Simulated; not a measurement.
# Calculations on Cl

### Relaxation

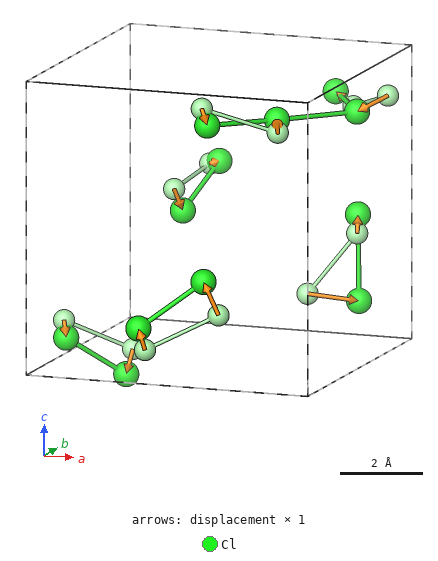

A relaxation of an amorphous cell of composition Cl. The starting structure is drawn faded, the final one solid; orange arrows show the displacements, at their true length.

The picture is a ball-and-stick view of the cell of the calculation, seen slightly off an axis.

The cell holds 6 Cl2. The run prepares the start of a later molecular dynamics calculation, from a guessed geometry.

All numbers below come from an electronic-structure code, DFT PBEsol, scalar-relativistic, plane waves, PAW. Set-up: plane-wave cutoff 420 eV; k-point mesh 1 × 1 × 1; occupations fermi dirac; smearing width 0.05 eV; no spin polarisation; atoms relaxed in a fixed cell; force threshold 0.3 eV/Å; at most 15 steps.

Q: What happened in the run?

A: After 12 geometry steps the energy has fallen by 206 meV per atom. The largest force component left free by the constraints goes from 1.3 to 0.099 eV/Å. The largest move is that of a Cl atom, 1.28 Å roughly along [3 1 0]. The lattice vectors keep their values. Near-neighbour distances that change, for instance: Cl–Cl 3.682 → 2.366 Å, Cl–Cl 2.789 → 3.795 Å, Cl–Cl 3.481 → 2.590 Å, Cl–Cl 2.713 → 3.411 Å. New near contacts form: Cl–Cl (2.86 → 2.22 Å), Cl–Cl (3.68 → 2.37 Å).

Limits of the set-up: the periodic images lie only 7.4 Å apart, so the values are limited by the cell's size.

### Dynamics

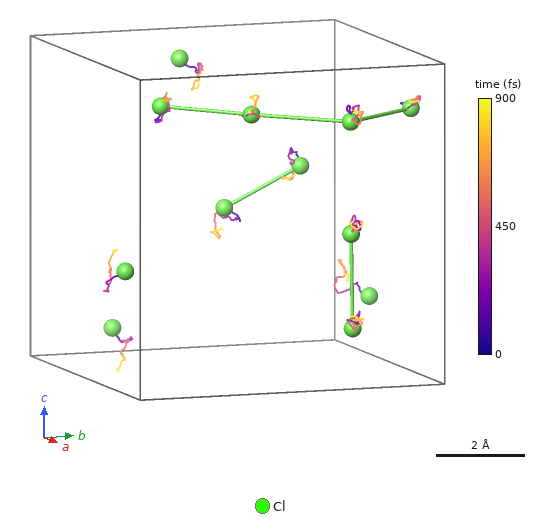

First-principles dynamics of a periodic cell with 6 Cl2 at 1.744 g/cm³, 900 fs long. Lines trace each atom's path, coloured by time; spheres stand at the starting positions. Seen slightly off an axis in the simulation cell.

The calculation used DFT PBEsol, scalar-relativistic, plane waves, PAW. Settings: plane-wave cutoff 420 eV; k-point mesh 1 × 1 × 1; Fermi-Dirac smearing 0.05 eV; Langevin thermostat (NVT); set temperature 250 K; time step 3 fs; friction 0.02 per fs.

Input
```yaml
crystal:
  lattice:
    - [7.398636, 0.0, 0.0]
    - [0.0, 7.398636, 0.0]
    - [0.0, 0.0, 7.398636]
  atoms:
    - { symbol: Cl, position: [0.04877791, 0.25161641, 0.08168914] }
    - { symbol: Cl, position: [0.20093293, 0.41751345, -0.06410625] }
    - { symbol: Cl, position: [0.73585158, 0.98413671, 0.82643611] }
    - { symbol: Cl, position: [0.90756577, 0.72435963, 0.82076447] }
    - { symbol: Cl, position: [0.59393936, 0.09718518, 0.34131453] }
    - { symbol: Cl, position: [0.41151071, -0.03546302, 0.19563858] }
    - { symbol: Cl, position: [0.91100793, 0.72443172, 0.47075409] }
    - { symbol: Cl, position: [0.91311301, 0.72867819, 0.17567976] }
    - { symbol: Cl, position: [0.37045031, 0.50304691, 0.48855376] }
    - { symbol: Cl, position: [0.41381069, 0.73734235, 0.61437605] }
    - { symbol: Cl, position: [0.55948196, 0.22592137, 0.84596296] }
    - { symbol: Cl, position: [0.71820574, 0.4668513, 0.82979039] }
basis:
  ecutwfc: 420.0
kpoints:
  mp_grid: { grid: [1, 1, 1] }
hamiltonian:
  xc: pbesol
scf:
  occupations: { method: fermi_dirac, width: 0.05 }
  lower_state_search: "off"
md:
  timestep: 3.0
  n_steps: 300
  ensemble: nvt_langevin
  temperature: 250.0
  initial_velocities: maxwell_boltzmann
  seed: 77808
  friction: 0.02
```

Command:
```bash
dft run input.yaml --threads 1 --pin off --max-ram 3072MiB --backend cpu --events-out ev --progress --plain --runs-dir out
```

Describe the motion.

Answer. In the second half of the run the atoms are, in the root-mean-square, this far from where they began (common drift taken out): Cl 0.65 Å. The heavy atoms stay within a fraction of a molecule's size of their starting places; so short a run doesn't tell a liquid from a solid.

Limits of the set-up: the periodic images lie only 7.4 Å apart, so the values are limited by the cell's size.

The run took 9 min on 1 thread of Arm Neoverse V1, on a shared host, peak memory 0.41 GiB.

### Dynamics

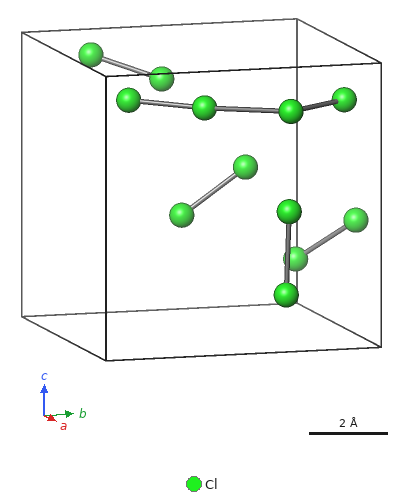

Starting frame of a dynamics run of a periodic cell with 6 Cl2 at 1.744 g/cm³. It starts from the last geometry of an earlier run, with fresh velocities. The picture is a ball-and-stick view of the simulation cell, seen slightly off an axis.

The calculation used DFT PBEsol, scalar-relativistic, plane waves, PAW.

Input
```yaml
crystal:
  lattice:
    - [7.398636, 0.0, 0.0]
    - [0.0, 7.398636, 0.0]
    - [0.0, 0.0, 7.398636]
  atoms:
    - { symbol: Cl, position: [0.09713038, 0.21686259, -0.07787411] }
    - { symbol: Cl, position: [0.22856449, 0.43367615, -0.15255193] }
    - { symbol: Cl, position: [0.78365791, 0.92632668, 0.83708996] }
    - { symbol: Cl, position: [0.94438041, 0.68368136, 0.83259496] }
    - { symbol: Cl, position: [0.43086909, 0.0766773, 0.35161728] }
    - { symbol: Cl, position: [0.29419809, -0.10022872, 0.20223924] }
    - { symbol: Cl, position: [0.95740732, 0.67331584, 0.48244328] }
    - { symbol: Cl, position: [0.96738983, 0.65934796, 0.1919175] }
    - { symbol: Cl, position: [0.40120132, 0.4534002, 0.39417632] }
    - { symbol: Cl, position: [0.43494555, 0.67444739, 0.55797798] }
    - { symbol: Cl, position: [0.57055193, 0.20889618, 0.83647368] }
    - { symbol: Cl, position: [0.72292621, 0.43771651, 0.82226336] }
basis:
  ecutwfc: 420.0
kpoints:
  mp_grid: { grid: [1, 1, 1] }
hamiltonian:
  xc: pbesol
scf:
  occupations: { method: fermi_dirac, width: 0.05 }
  lower_state_search: "off"
md:
  timestep: 2
  n_steps: 400
  ensemble: nvt_nose_hoover
  temperature: 250.0
  initial_velocities: maxwell_boltzmann
  seed: 360752
  nose_hoover: { tau: 100.0, chain_length: 3 }
```

Launched with:
```bash
dft run input.yaml --threads 1 --pin off --max-ram 3072MiB --backend cpu --events-out ev --progress --plain --runs-dir out
```

> Predict how the run goes.

The mean temperature in the second half is 336 K (standard deviation 123 K). That is above the set 250 K, because the structure releases potential energy faster than the thermostat removes it. The potential energy still changes at the end, so equilibrium isn't shown. The potential energy in the second half lies on average 151 meV per atom below the first frame. Root-mean-square distances from the starting positions over the second half, with the common drift of all atoms taken out: Cl 1.08 Å. The molecules turn and drift from their places. Bond changes: 2 Cl–Cl bonds form between 582 fs and 602 fs.

Along the run (each row but the first and the last is the mean over the interval that it begins):

| time (fs) | potential energy (meV/atom) | T (K) |
| --- | --- | --- |
| 0.0 | 0.0 | 250 |
| 100.0 | -20.7 | 317 |
| 200.0 | -55.9 | 356 |
| 300.0 | -61.7 | 246 |
| 400.0 | -108.6 | 435 |
| 500.0 | -157.8 | 455 |
| 600.0 | -163.1 | 228 |
| 700.0 | -173.9 | 230 |
| 800.0 | -175.2 | 207 |

The paths of the atoms:

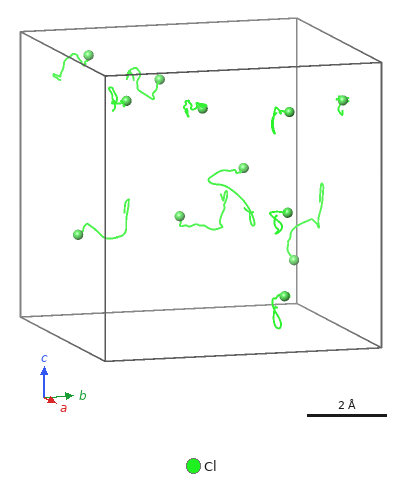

Limits of the set-up: the periodic images lie only 7.4 Å apart, so the values are limited by the cell's size.

The run took 8.8 min on 1 thread of Arm Neoverse V1, on a shared host, peak memory 0.38 GiB.
